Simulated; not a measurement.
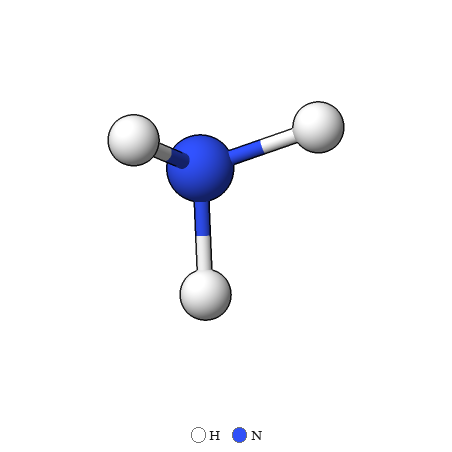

Sticks follow a distance rule. Harmonic vibrations computed with RKS PBE0-D4/def2-TZVP at a stationary point of the same level.

**Is this a minimum or a saddle point?**

A minimum: no imaginary frequency, and the lowest mode lies at 1031 cm⁻¹.

**List the wavenumbers.**

6 modes: 1031, 1670, 1670, 3502, 3631, 3631 cm⁻¹.

Cost: the PBE0-D4/def2-TZVP vibrational analysis behind this (4 atoms in its input) needed 2.5 s (wall time) on 4 threads of Intel Xeon Platinum 8375C. The host was shared, and the program was a development build.
